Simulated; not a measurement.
# LuP: how the settings move a single-point run

Question: which choices in the input matter for LuP? The cell is built on a prototype (CsCl type) and needn't be the phase found in nature.

Computed with an electronic-structure code (reference: DFT, PBEsol, plane waves, PAW, unless a step's input says otherwise).

7 further runs of the same task are left out: 1 for a known fault of the program, 6 that didn't finish.

## Step 1: The structure to begin with

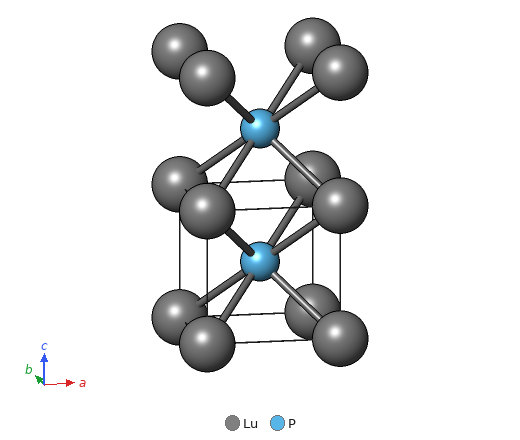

The starting structure, seen slightly off an axis (lutetium grey, phosphorus blue). 1×1×2 cells are drawn. Atoms on the faces are drawn again on the opposite ones.

As a file:

```xyz
2
Lattice="3.3928 0.0000 0.0000 0.0000 3.3928 0.0000 0.0000 0.0000 3.3928" Properties=species:S:1:pos:R:3 pbc="T T T"
Lu    0.0000    0.0000    0.0000
P     1.6964    1.6964    1.6964
```

## Step 2: The reference run

Input file input.yaml:

```yaml
crystal:
  lattice:
    - [3.392795429, 0.0, 0.0]
    - [0.0, 3.392795429, 0.0]
    - [0.0, 0.0, 3.392795429]
  atoms:
    - { symbol: Lu, position: [0.0, 0.0, 0.0] }
    - { symbol: P, position: [0.5, 0.5, 0.5] }
kpoints:
  mp_grid: { grid: [6, 6, 6] }
hamiltonian:
  xc: pbesol
scf:
  occupations: { method: fermi_dirac, width: 0.02 }
  n_extra_bands: 4
output:
  forces: true
  stress: true
  eigenvalues: true
  write_density: true
  write_potential: true
  elf: true
  volumetric_format: npy
```

On the command line:

```sh
$ dft run input.yaml --threads 4 --pin off --max-ram 3686MiB --backend cpu --events-out ev --progress --plain --runs-dir out
```

Excerpt of the output:

```text
[...]
Basis set: ecut = 420 eV, 751 PW (Γ), exchange–correlation on 48×48×48 points (8 copies of the dense FFT grid, shifted against one another)
[...]
k-points: 20 of 216
[...]
SCF iter   1: F=—  HF=-15353.571557 eV  |F-HF|=—  |Δ(HF+E_count)|=         —  Δρ=3.04e-3  dr2=2.00e-3  ethr=1.77e-3  ⟨swp⟩=5.9  Hψ=2242  notcnv=0
preconditioner: auto → none  [insulator: Δε(μ)=0.104 eV  Ē_g=12.729 eV  σ=0.020 eV  W_gap=0.79  n_scr=6 (ndim 8)  ℏωp=31.4 eV  f_vac=0.000  D(μ)=0.64/eV (n_scr^D=0)  ε∞_Penn≈7.1]
SCF iter   2: F=—  HF=-15353.569623 eV  |F-HF|=—  |Δ(HF+E_count)|=   1.93e-3  Δρ=1.37e-3  dr2=3.84e-4  ethr=6.67e-6  ⟨swp⟩=3.0  Hψ=1259  notcnv=0
[...]
SCF iter   5: F=—  HF=-15353.569697 eV  |F-HF|=—  |Δ(HF+E_count)|=   1.06e-7  Δρ=3.90e-5  dr2=5.13e-7  ethr=9.34e-9  ⟨swp⟩=3.2  Hψ=883  notcnv=0
SCF iter   6: F=-15353.569697 eV  HF=-15353.569697 eV  |F-HF|=1.54e-8  |Δ(HF+E_count)|=   1.31e-7  Δρ=1.10e-5  dr2=2.21e-8  ethr=3.33e-10  ⟨swp⟩=13.4  Hψ=4176  notcnv=0
[...]
SCF converged after 6 iterations
Free energy (F): -15353.569697 eV
[...]
E sigma→0 (E₀):  -15353.569234 eV
[...]
Fermi energy:    14.262116 eV
[...]
  P = ⅓ Tr σ = -3.1134 GPa (-31.134 kbar)
[...]
```

Run time: 3.1 s. Hardware: 4 threads of an x86-64 CPU, shared host; peak memory 0.34 GiB.

## Step 3: Changed: occupations.method methfessel_paxton, occupations.width 0.5

Changes to input.yaml since step 2:

```diff
@@ -13,3 +13,3 @@
 scf:
-  occupations: { method: fermi_dirac, width: 0.02 }
+  occupations: { method: methfessel_paxton, width: 0.5 }
   n_extra_bands: 4
@@ -19,5 +19 @@
   eigenvalues: true
-  write_density: true
-  write_potential: true
-  elf: true
-  volumetric_format: npy
```

On the command line:

```sh
$ dft run input.yaml --threads 4 --pin off --max-ram 3686MiB --backend cpu --events-out ev --progress --plain --runs-dir out
```

The program printed:

```text
Warning: RAYON_NUM_THREADS=4 ignored (pool sized by the plan → 4); use --threads N
scf.n_extra_bands = 4 over 15 filled bands (N_el = 30.0): the run solves 19 bands
Engine: dft, x86_64-unknown-linux-gnu
Pseudopotentials: kind: paw
Pseudopotential: Lu, paw, valence charge 25, recommended cutoff 420 eV (normal), Lu.paw
Pseudopotential: P, paw, valence charge 5, recommended cutoff 420 eV (normal), P.paw
Functional definition: PBEsol
  exchange = pbesol_x
  correlation = pbesol_c
Crystal: 2 atoms, lattice volume = 39.055 Å³
Basis set: ecut = 420 eV, 751 PW (Γ), exchange–correlation on 48×48×48 points (8 copies of the dense FFT grid, shifted against one another)
Bands: 19, of which v1, the nominal top of the filled ones, is band 15 counted from 1 (14 counted from 0)
Symmetry: 48 space group operations
Space group: Pm-3m (ITA 221), of the structure as read, at distance tolerance 3.4e-5 Å
k-points: 20 of 216
Non-local potential: Lu, projectors of the file, l = 0: 3, l = 1: 2, l = 2: 2, l = 3: 3
Non-local potential: P, projectors of the file, l = 0: 2, l = 1: 2, l = 2: 2
PAW form: soft (Blöchl's): semilocal exchange-correlation on the pseudo side does not see the compensation charge
PAW frozen core: Lu, regenerated for the run's functional, and the local potential with it (the file was generated under x = pbe(κ = 0.804, μ = 0.2195149727645171), c = pbe(β = 0.06672455060314922))
PAW frozen core: P, regenerated for the run's functional, and the local potential with it (the file was generated under x = pbe(κ = 0.804, μ = 0.2195149727645171), c = pbe(β = 0.06672455060314922))
PAW one-centre angular grid: Lu, 590 points (default); XC on 64 Gauss nodes
PAW one-centre angular grid: P, 110 points (default); XC on 64 Gauss nodes
Initial density: superposition of atomic densities (neutral atoms: chi_scale 0, normalization atom), corrected by the library's trained network
Initial wavefunctions: pseudopotential atomic-orbital guess
Functional: x = pbesol(κ = 0.804, μ = 0.12345679012345678), c = pbesol(β = 0.046)
SCF iter   1: F=—  HF=-15353.565619 eV  |F-HF|=—  |Δ(HF+E_count)|=         —  Δρ=3.11e-3  dr2=2.13e-3  ethr=1.77e-3  ⟨swp⟩=5.0  Hψ=2050  notcnv=0
preconditioner: auto → none  [metal: Δε(μ)=0.104 eV  Ē_g=12.729 eV  σ=0.500 eV  W_gap=0.17  n_scr=6 (ndim 8)  ℏωp=31.4 eV  f_vac=0.000  D(μ)=1.25/eV (n_scr^D=6)  sad-step TF]
SCF iter   2: F=—  HF=-15353.563726 eV  |F-HF|=—  |Δ(HF+E_count)|=   1.89e-3  S|Δr|=    0.00e0  Δρ=1.87e-3  dr2=8.80e-4  ethr=7.10e-6  ⟨swp⟩=3.0  Hψ=1010  notcnv=0
SCF iter   3: F=—  HF=-15353.564162 eV  |F-HF|=—  |Δ(HF+E_count)|=   4.37e-4  S|Δr|=    0.00e0  Δρ=9.61e-4  dr2=2.43e-4  ethr=2.93e-6  ⟨swp⟩=3.0  Hψ=793  notcnv=0
SCF iter   4: F=—  HF=-15353.563806 eV  |F-HF|=—  |Δ(HF+E_count)|=   3.56e-4  S|Δr|=    0.00e0  Δρ=1.46e-4  dr2=4.15e-6  ethr=8.10e-7  ⟨swp⟩=3.0  Hψ=840  notcnv=0
SCF iter   5: F=—  HF=-15353.563801 eV  |F-HF|=—  |Δ(HF+E_count)|=   4.99e-6  S|Δr|=    0.00e0  Δρ=5.46e-5  dr2=3.81e-7  ethr=1.38e-8  ⟨swp⟩=3.1  Hψ=948  notcnv=0
SCF iter   6: F=—  HF=-15353.563802 eV  |F-HF|=—  |Δ(HF+E_count)|=   3.65e-7  S|Δr|=    0.00e0  Δρ=1.41e-5  dr2=2.78e-8  ethr=3.33e-10  ⟨swp⟩=9.5  Hψ=2691  notcnv=0
SCF iter   7: F=-15353.563802 eV  HF=-15353.563802 eV  |F-HF|=3.47e-9  |Δ(HF+E_count)|=   6.28e-8  S|Δr|=    0.00e0  Δρ=3.51e-6  dr2=7.31e-10  ethr=9.25e-11  ⟨swp⟩=5.2  Hψ=1627  notcnv=0
SCF 1 converged in 7 iterations: F = -15353.563802 eV  dr2 = 7.31e-10
SCF converged after 7 iterations
Stability not checked: this state was not tested for a lower state beside it, because cold or Methfessel-Paxton smearing, or corrected tetrahedra, fill the levels in a way that the test cannot read (fill_not_monotonic; see scf.lower_state_search)
Free energy (F): -15353.563802 eV
Harris-Foulkes:  -15353.563802 eV  (|F-HF|=3.47e-9)
Internal energy: -15353.572747 eV  (E = F + TS)
E sigma→0 (E₀):  -15353.566038 eV
Entropy (-TS):   0.008946 eV (4.473 meV/atom)
Fermi energy:    14.269109 eV
--- Per-component energies (eV) ---
  E_band       = 47.557043
  E_kinetic    = 490.668240
  E_local      = -6986.651451  (includes V_loc(G=0)·N_el)
  E_nonlocal   = 615.440614
  E_hartree    = 2952.886911
  E_xc         = -278.983467
  E_vxc        = -320.177203  (∫ρ·V_xc dr)
  E_paw        = -7809.073112  (= ΣΔE_a)
  E_vpaw       = 342.502380  (= ΣTr[D̂ρ^β])
  E_aug_tail   = 0.000032  (compensation charges beyond the density's cutoff)
  E_ewald      = -4339.098778
  E_core_change = 1.238264  (= ΣΔE_core)
  E_smearing   = 0.008946  (= −TS)
  E_closure    = 0.000000  (closes the sum)
  Σ components = -15353.563802   (vs F -15353.563802, Δ=0.00e0)
--- Forces (eV/Å), atoms counted from 1 ---
  atom   1  Lu    -0.00000000    -0.00000000    -0.00000000
  atom   2  P      0.00000000    -0.00000000    -0.00000000
  max |Σ_I F_I| component: 1.08e-30 eV/Å
--- Stress (GPa, compression-positive) ---
       -3.292788      -0.000000       0.000000
       -0.000000      -3.292788       0.000000
        0.000000       0.000000      -3.292788
  P = ⅓ Tr σ = -3.2928 GPa (-32.928 kbar)
--- Band table (eV; the first three rows and the last of 20) ---
  k-point 0: bands = ["-41.9930", "-12.5555", "-12.5555", "-12.5555", "2.3578", "9.2110", "9.2110", "9.2110", "9.2277", "9.2277", "9.2277", "9.2694", "13.4131", "13.4131", "14.5075", "14.5075", "14.5075", "17.7019", "18.9274"]
  k-point 1: bands = ["-41.9897", "-12.6468", "-12.5472", "-12.5472", "2.7191", "9.1869", "9.2177", "9.2198", "9.2198", "9.2352", "9.2352", "9.2653", "11.6994", "13.6675", "14.1803", "14.1803", "15.3649", "19.0838", "19.2190"]
  k-point 2: bands = ["-41.9832", "-12.8242", "-12.5305", "-12.5305", "3.6392", "9.0163", "9.1990", "9.2287", "9.2287", "9.2571", "9.2621", "9.2621", "9.4660", "13.6058", "13.6058", "14.2965", "17.5687", "19.4341", "20.3698"]
  k-point 19: bands = ["-41.9545", "-12.8026", "-12.8026", "-12.8026", "6.1221", "9.2216", "9.2216", "9.2216", "9.2711", "9.2711", "9.2711", "9.4001", "9.7474", "9.7474", "9.7474", "17.9766", "17.9766", "17.9766", "21.3982"]
```

It took 2 s on 4 threads of an x86-64 CPU, shared host; peak memory 0.34 GiB.

Changing the smearing moves the energy by +1.6 meV/atom (σ→0 values).

## Step 4: Changed: occupations.width 0.001

Changes to input.yaml since step 2:

```diff
@@ -13,3 +13,3 @@
 scf:
-  occupations: { method: fermi_dirac, width: 0.02 }
+  occupations: { method: fermi_dirac, width: 0.001 }
   n_extra_bands: 4
@@ -19,5 +19 @@
   eigenvalues: true
-  write_density: true
-  write_potential: true
-  elf: true
-  volumetric_format: npy
```

On the command line:

```sh
$ dft run input.yaml --threads 4 --pin off --max-ram 3686MiB --backend cpu --events-out ev --progress --plain --runs-dir out
```

The program printed:

```text
Warning: RAYON_NUM_THREADS=4 ignored (pool sized by the plan → 4); use --threads N
scf.n_extra_bands = 4 over 15 filled bands (N_el = 30.0): the run solves 19 bands
[... 7 set-up lines as earlier in the session ...]
Crystal: 2 atoms, lattice volume = 39.055 Å³
Basis set: ecut = 420 eV, 751 PW (Γ), exchange–correlation on 48×48×48 points (8 copies of the dense FFT grid, shifted against one another)
Bands: 19, of which v1, the nominal top of the filled ones, is band 15 counted from 1 (14 counted from 0)
[... 2 set-up lines as earlier in the session ...]
k-points: 20 of 216
[... 10 set-up lines as earlier in the session ...]
SCF iter   1: F=—  HF=-15353.570992 eV  |F-HF|=—  |Δ(HF+E_count)|=         —  Δρ=3.05e-3  dr2=1.96e-3  ethr=1.77e-3  ⟨swp⟩=5.8  Hψ=2242  notcnv=0
preconditioner: auto → none  [insulator: Δε(μ)=0.104 eV  Ē_g=12.729 eV  σ=0.001 eV  W_gap=0.83  n_scr=6 (ndim 8)  ℏωp=31.4 eV  f_vac=0.000  D(μ)=7.72/eV (n_scr^D=146)  ε∞_Penn≈7.1]
SCF iter   2: F=—  HF=-15353.569051 eV  |F-HF|=—  |Δ(HF+E_count)|=   1.94e-3  Δρ=1.35e-3  dr2=3.42e-4  ethr=6.55e-6  ⟨swp⟩=3.2  Hψ=1276  notcnv=0  defer=2
SCF iter   3: F=—  HF=-15353.569249 eV  |F-HF|=—  |Δ(HF+E_count)|=   1.98e-4  Δρ=8.29e-4  dr2=2.56e-4  ethr=1.14e-6  ⟨swp⟩=4.1  Hψ=1037  notcnv=0  defer=2
SCF iter   4: F=—  HF=-15353.569135 eV  |F-HF|=—  |Δ(HF+E_count)|=   1.14e-4  Δρ=1.35e-4  dr2=2.81e-6  ethr=8.53e-7  ⟨swp⟩=4.1  Hψ=1005  notcnv=0  defer=2
SCF iter   5: F=—  HF=-15353.569135 eV  |F-HF|=—  |Δ(HF+E_count)|=   5.39e-7  Δρ=3.18e-5  dr2=3.17e-7  ethr=9.36e-9  ⟨swp⟩=3.2  Hψ=956  notcnv=0  defer=2
SCF iter   6: F=-15353.569135 eV  HF=-15353.569135 eV  |F-HF|=1.48e-8  |Δ(HF+E_count)|=   5.54e-8  Δρ=8.61e-6  dr2=1.27e-8  ethr=3.33e-10  ⟨swp⟩=7.2  Hψ=2183  notcnv=0
SCF 1 converged in 6 iterations: F = -15353.569135 eV  dr2 = 1.27e-8
SCF converged after 6 iterations
Free energy (F): -15353.569135 eV
Harris-Foulkes:  -15353.569135 eV  (|F-HF|=1.48e-8)
Internal energy: -15353.569110 eV  (E = F + TS)
E sigma→0 (E₀):  -15353.569123 eV
Entropy (-TS):   -0.000025 eV (-0.013 meV/atom)
Fermi energy:    14.293446 eV
--- Per-component energies (eV) ---
  E_band       = 47.508262
  E_kinetic    = 490.672851
  E_local      = -6986.595516  (includes V_loc(G=0)·N_el)
  E_nonlocal   = 615.441384
  E_hartree    = 2952.843706
  E_xc         = -278.984596
  E_vxc        = -320.177681  (∫ρ·V_xc dr)
  E_paw        = -7809.086458  (= ΣΔE_a)
  E_vpaw       = 342.476453  (= ΣTr[D̂ρ^β])
  E_aug_tail   = 0.000032  (compensation charges beyond the density's cutoff)
  E_ewald      = -4339.098778
  E_core_change = 1.238264  (= ΣΔE_core)
  E_smearing   = -0.000025  (= −TS)
  E_closure    = 0.000000  (closes the sum)
  Σ components = -15353.569135   (vs F -15353.569135, Δ=0.00e0)
--- Forces (eV/Å), atoms counted from 1 ---
  atom   1  Lu    -0.00000000     0.00000000     0.00000000
  atom   2  P      0.00000000     0.00000000     0.00000000
  max |Σ_I F_I| component: 1.15e-30 eV/Å
--- Stress (GPa, compression-positive) ---
       -3.112096      -0.000000       0.000000
        0.000000      -3.112096       0.000000
       -0.000000       0.000000      -3.112096
  P = ⅓ Tr σ = -3.1121 GPa (-31.121 kbar)
--- Band table (eV; the first three rows and the last of 20) ---
  k-point 0: bands = ["-41.9960", "-12.5583", "-12.5583", "-12.5583", "2.3574", "9.2096", "9.2096", "9.2096", "9.2258", "9.2258", "9.2258", "9.2667", "13.4119", "13.4119", "14.5070", "14.5070", "14.5070", "17.7009", "18.9259"]
  k-point 1: bands = ["-41.9927", "-12.6496", "-12.5500", "-12.5500", "2.7187", "9.1855", "9.2158", "9.2183", "9.2183", "9.2333", "9.2333", "9.2626", "11.6987", "13.6662", "14.1798", "14.1798", "15.3638", "19.0823", "19.2180"]
  k-point 2: bands = ["-41.9862", "-12.8270", "-12.5333", "-12.5333", "3.6388", "9.0153", "9.1971", "9.2270", "9.2270", "9.2545", "9.2604", "9.2604", "9.4650", "13.6052", "13.6052", "14.2951", "17.5674", "19.4325", "20.3686"]
  k-point 19: bands = ["-41.9575", "-12.8054", "-12.8054", "-12.8054", "6.1216", "9.2201", "9.2201", "9.2201", "9.2691", "9.2691", "9.2691", "9.3975", "9.7470", "9.7470", "9.7470", "17.9757", "17.9757", "17.9757", "21.3962"]
```

Wall time 1.8 s (4 threads of an x86-64 CPU, shared host); peak memory 0.33 GiB.

Changing the smearing hardly moves the energy: +0.1 meV/atom.

## Step 5: Changed: mixing.beta 0.05

Changes to input.yaml since step 2:

```diff
@@ -15,2 +15,4 @@
   n_extra_bands: 4
+  mixing: { beta: 0.05 }
+  max_iter: 52
 output:
@@ -19,5 +21 @@
   eigenvalues: true
-  write_density: true
-  write_potential: true
-  elf: true
-  volumetric_format: npy
```

On the command line:

```sh
$ dft run input.yaml --threads 4 --pin off --max-ram 3686MiB --backend cpu --events-out ev --progress --plain --runs-dir out
```

The program printed:

```text
Warning: RAYON_NUM_THREADS=4 ignored (pool sized by the plan → 4); use --threads N
scf.n_extra_bands = 4 over 15 filled bands (N_el = 30.0): the run solves 19 bands
[... 7 set-up lines as earlier in the session ...]
Crystal: 2 atoms, lattice volume = 39.055 Å³
Basis set: ecut = 420 eV, 751 PW (Γ), exchange–correlation on 48×48×48 points (8 copies of the dense FFT grid, shifted against one another)
Bands: 19, of which v1, the nominal top of the filled ones, is band 15 counted from 1 (14 counted from 0)
[... 2 set-up lines as earlier in the session ...]
k-points: 20 of 216
[... 10 set-up lines as earlier in the session ...]
SCF iter   1: F=—  HF=-15353.571557 eV  |F-HF|=—  |Δ(HF+E_count)|=         —  Δρ=3.04e-3  dr2=2.00e-3  ethr=1.77e-3  ⟨swp⟩=5.9  Hψ=2242  notcnv=0
preconditioner: auto → none  [insulator: Δε(μ)=0.104 eV  Ē_g=12.729 eV  σ=0.020 eV  W_gap=0.79  n_scr=6 (ndim 8)  ℏωp=31.4 eV  f_vac=0.000  D(μ)=0.64/eV (n_scr^D=0)  ε∞_Penn≈7.1]
SCF iter   2: F=—  HF=-15353.569543 eV  |F-HF|=—  |Δ(HF+E_count)|=   2.01e-3  Δρ=2.80e-3  dr2=1.69e-3  ethr=6.67e-6  ⟨swp⟩=3.0  Hψ=1050  notcnv=0
SCF iter   3: F=—  HF=-15353.569702 eV  |F-HF|=—  |Δ(HF+E_count)|=   1.58e-4  Δρ=1.80e-3  dr2=5.23e-4  ethr=5.62e-6  ⟨swp⟩=2.6  Hψ=735  notcnv=0
SCF iter   4: F=—  HF=-15353.569782 eV  |F-HF|=—  |Δ(HF+E_count)|=   8.00e-5  Δρ=7.91e-4  dr2=9.20e-5  ethr=1.74e-6  ⟨swp⟩=1.7  Hψ=497  notcnv=0
SCF iter   5: F=—  HF=-15353.569714 eV  |F-HF|=—  |Δ(HF+E_count)|=   6.72e-5  Δρ=3.50e-4  dr2=9.14e-6  ethr=3.07e-7  ⟨swp⟩=2.9  Hψ=868  notcnv=0
SCF iter   6: F=—  HF=-15353.569705 eV  |F-HF|=—  |Δ(HF+E_count)|=   9.29e-6  Δρ=2.15e-4  dr2=9.41e-6  ethr=3.05e-8  ⟨swp⟩=2.0  Hψ=615  notcnv=0
SCF iter   7: F=—  HF=-15353.569699 eV  |F-HF|=—  |Δ(HF+E_count)|=   6.31e-6  Δρ=1.01e-4  dr2=9.61e-7  ethr=3.05e-8  ⟨swp⟩=2.7  Hψ=760  notcnv=0
SCF iter   8: F=—  HF=-15353.569697 eV  |F-HF|=—  |Δ(HF+E_count)|=   1.78e-6  Δρ=1.98e-5  dr2=2.86e-8  ethr=3.33e-10  ⟨swp⟩=6.2  Hψ=2720  notcnv=0
SCF iter   9: F=-15353.569697 eV  HF=-15353.569697 eV  |F-HF|=5.64e-11  |Δ(HF+E_count)|=   3.74e-8  Δρ=1.71e-6  dr2=2.97e-10  ethr=9.53e-11  ⟨swp⟩=5.8  Hψ=1767  notcnv=0
SCF 1 converged in 9 iterations: F = -15353.569697 eV  dr2 = 2.97e-10
SCF converged after 9 iterations
Free energy (F): -15353.569697 eV
Harris-Foulkes:  -15353.569697 eV  (|F-HF|=5.64e-11)
Internal energy: -15353.568770 eV  (E = F + TS)
E sigma→0 (E₀):  -15353.569234 eV
Entropy (-TS):   -0.000927 eV (-0.463 meV/atom)
Fermi energy:    14.262142 eV
--- Per-component energies (eV) ---
  E_band       = 47.506165
  E_kinetic    = 490.673564
  E_local      = -6986.600924  (includes V_loc(G=0)·N_el)
  E_nonlocal   = 615.437474
  E_hartree    = 2952.847801
  E_xc         = -278.984768
  E_vxc        = -320.177916  (∫ρ·V_xc dr)
  E_paw        = -7809.081434  (= ΣΔE_a)
  E_vpaw       = 342.479170  (= ΣTr[D̂ρ^β])
  E_aug_tail   = 0.000032  (compensation charges beyond the density's cutoff)
  E_ewald      = -4339.098778
  E_core_change = 1.238264  (= ΣΔE_core)
  E_smearing   = -0.000927  (= −TS)
  E_closure    = 0.000000  (closes the sum)
  Σ components = -15353.569697   (vs F -15353.569697, Δ=0.00e0)
--- Forces (eV/Å), atoms counted from 1 ---
  atom   1  Lu    -0.00000000     0.00000000    -0.00000000
  atom   2  P      0.00000000    -0.00000000     0.00000000
  max |Σ_I F_I| component: 9.86e-32 eV/Å
--- Stress (GPa, compression-positive) ---
       -3.113162       0.000000      -0.000000
        0.000000      -3.113162       0.000000
       -0.000000       0.000000      -3.113162
  P = ⅓ Tr σ = -3.1132 GPa (-31.132 kbar)
--- Band table (eV; the first three rows and the last of 20) ---
  k-point 0: bands = ["-41.9960", "-12.5583", "-12.5583", "-12.5583", "2.3576", "9.2093", "9.2093", "9.2093", "9.2255", "9.2255", "9.2255", "9.2665", "13.4119", "13.4119", "14.5072", "14.5072", "14.5072", "17.7010", "18.9259"]
  k-point 1: bands = ["-41.9928", "-12.6496", "-12.5500", "-12.5500", "2.7188", "9.1853", "9.2155", "9.2181", "9.2181", "9.2331", "9.2331", "9.2624", "11.6988", "13.6662", "14.1799", "14.1799", "15.3638", "19.0823", "19.2181"]
  k-point 2: bands = ["-41.9862", "-12.8270", "-12.5333", "-12.5333", "3.6390", "9.0152", "9.1969", "9.2268", "9.2268", "9.2543", "9.2602", "9.2602", "9.4650", "13.6053", "13.6053", "14.2951", "17.5674", "19.4325", "20.3687"]
  k-point 19: bands = ["-41.9575", "-12.8054", "-12.8054", "-12.8054", "6.1218", "9.2199", "9.2199", "9.2199", "9.2689", "9.2689", "9.2689", "9.3973", "9.7471", "9.7471", "9.7471", "17.9757", "17.9757", "17.9757", "21.3962"]
```

It took 2 s on 4 threads of an x86-64 CPU, shared host; peak memory 0.33 GiB.

The changed mixing doesn't alter the result here (within 0.5 meV/atom).

(Part 1 of 2 ends here.)
